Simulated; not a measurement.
**C11H14HfO (SMILES [CH3][Hf]12345678([OH])([CH]9[CH]1[CH]2[CH]3[CH]94)[CH]1[CH]5[CH]6[CH]7[CH]18): density, localisation and related maps**

```
atom    x (Å)    y (Å)    z (Å)
   C  -1.5041  -1.7866   0.1203
  Hf  -0.2107   0.0684   0.3324
   O  -0.9454   0.7234   2.0439
   C  -1.7037   0.5929  -1.6640
   C  -2.0244   1.5301  -0.6596
   C  -0.9056   2.3645  -0.4681
   C   0.1117   1.9386  -1.3468
   C  -0.3847   0.8437  -2.0903
   C   1.9332  -0.1518   1.6947
   C   2.2932   0.3185   0.4154
   C   2.0398  -0.7189  -0.5146
   C   1.5026  -1.8110   0.1892
   C   1.4313  -1.4583   1.5555
   H  -1.3688  -2.3343  -0.8187
   H  -2.5616  -1.5082   0.1839
   H  -1.3040  -2.4909   0.9354
   H  -0.6879   0.4638   2.9267
   H  -2.3508  -0.1874  -2.0324
   H  -2.9468   1.5734  -0.1004
   H  -0.8281   3.1600   0.2578
   H   1.0901   2.3836  -1.4482
   H   0.1504   0.2955  -2.8516
   H   2.0003   0.4127   2.6129
   H   2.7210   1.2844   0.1935
   H   2.2260  -0.6764  -1.5771
   H   1.1853  -2.7496  -0.2377
   H   1.0415  -2.0801   2.3479
```

Geometry: PBE0-D4/def2-TZVP; core potentials replace the inner electrons of Hf.

Computed with RKS PBE0-D4/def2-TZVPP.

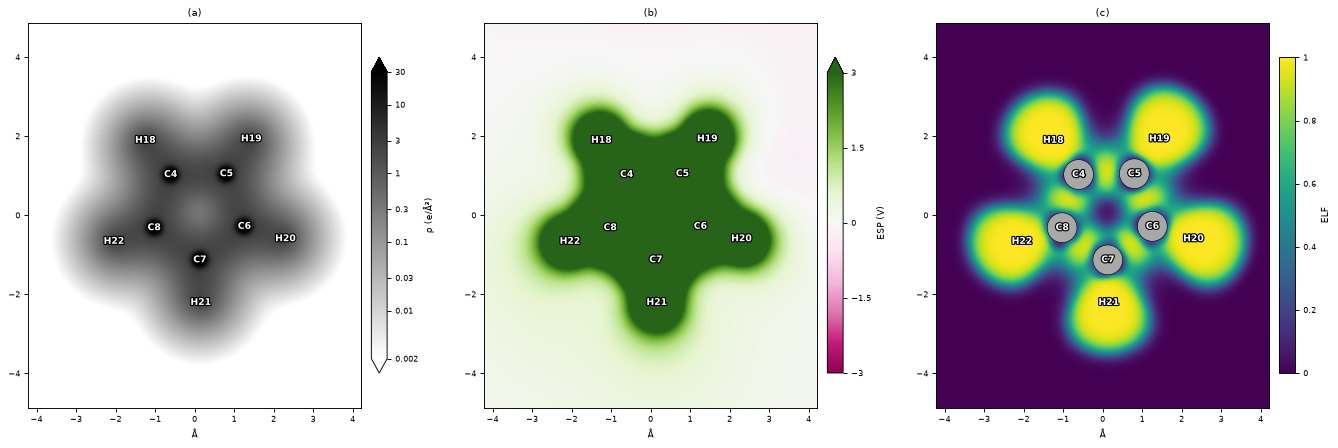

Figure 1. (a) electron density; (b) molecular electrostatic potential; (c) electron localisation function on the plane of atoms C8, C7 and H21. Grey discs cover the atomic cores in the ELF map.

What does the map show?

Answer.
- The plane passes through C and H nuclei.
- C–C (1.41 Å): ρ at the midpoint is about 2 e/Å³; the ELF peaks at about 0.95 between the atoms, as expected for localised, covalent bonding.
- C–H (1.08 Å): the density is about 2.1 e/Å³ at the midpoint; the ELF climbs to about 1 towards the hydrogen, as it does in any bond to H; an ordinary covalent bond to hydrogen.
- The potential has no marked negative region in this plane.

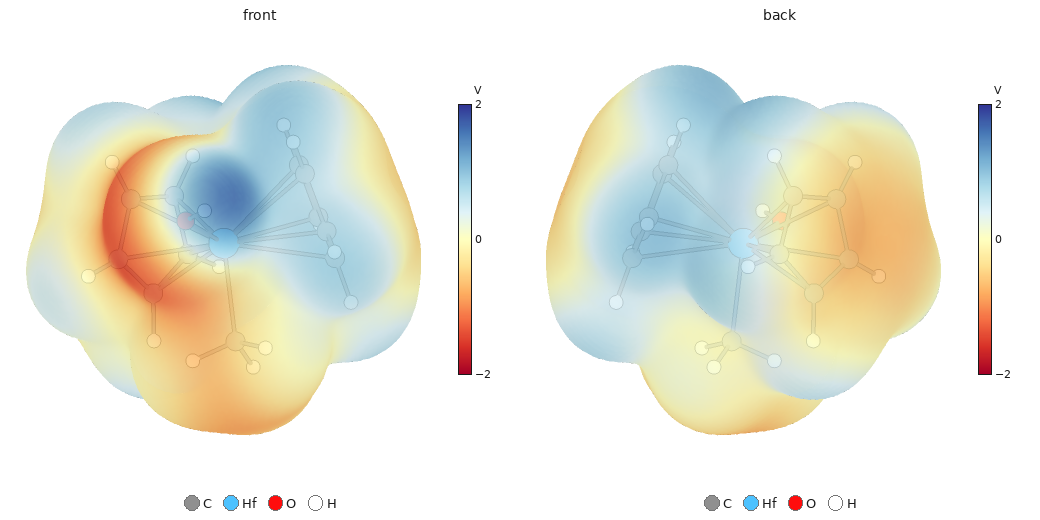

Figure 2. The molecular electrostatic potential painted on the density surface at 0.001 e/bohr³, seen from the front and from behind; the colour scale runs from red (negative) to blue (positive).

Describe the electrostatic potential map.

Answer. The most negative region (about −1.3 V) lies over O3, the most positive (about +1.5 V) over H17. O3 is a likely acceptor of a hydrogen bond.

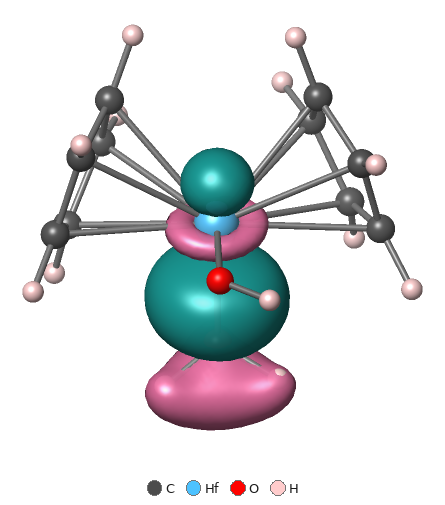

Figure 3. The HOMO−1 at ±0.15 Å⁻³ᐟ² (teal and pink are the two phases), seen at a tilt.

What is the character of this orbital?

Answer. Its weight (Hirshfeld) is mainly on C1 (about 55 %) and Hf2 (about 25 %). Its energy is −6.87 eV.

Timing: the PBE0-D4/def2-TZVPP single point behind this (27 atoms in its input) took 7 s (wall time) on one NVIDIA H100 GPU, with 11 threads of AMD EPYC 7R13. Launch command: `dft run in.yaml --threads 11 --pin off --events-out ev --progress --plain --max-ram 174080MiB --backend cuda --devices 0, --max-vram 75GiB`. The host was shared with other jobs. The program was a development build.
